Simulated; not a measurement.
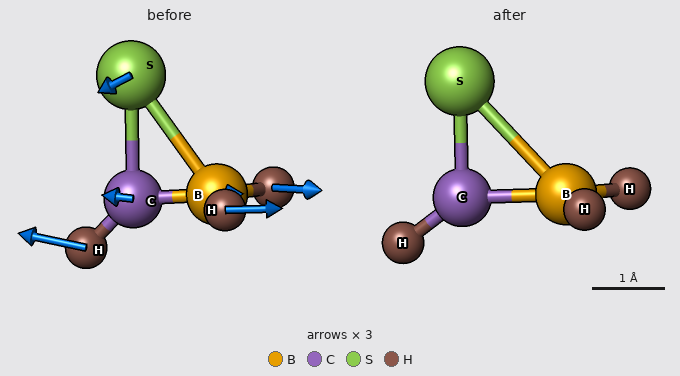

The structure of CH₃BS before (left) and after (right) a relaxation, at one scale. The blue arrows give the displacements, magnified 3 times.

The picture is a ball-and-stick view, seen at a tilt.

It is one of the separated reactants of a reaction.

Method: RKS PBE-D4/def2-SVP. (force threshold 0.03 eV/Å; at most 250 steps)

Question: Describe what moved and what it gained.

Answer: The largest move after the best rigid fit is that of an H atom, 0.34 Å. Largest moves by element: H 0.34 Å, S 0.19 Å, C 0.16 Å, B 0.14 Å. Among the contacts that change: B–C 1.238 → 1.531 Å, B–S 2.065 → 2.191 Å, C–H 1.002 → 1.106 Å, C–S 1.749 → 1.647 Å. Among the angles between lasting bonds that change: H–B–H 134.2° → 120.3°, C–B–S 57.6° → 48.7°, S–C–H 135.4° → 126.7°. Over 5 geometry steps the energy falls by 244.6 kJ/mol. The largest force component goes from 13 to 0.024 eV/Å.

Time and hardware: the run behind this (6 atoms in its input) took 8.5 s of wall time on 2 threads of Arm Neoverse N1. The command was `dft run in.yaml --threads 2 --pin off --events-out ev --progress --plain --max-ram 4352MiB`. The host was shared, and the program was a development build.
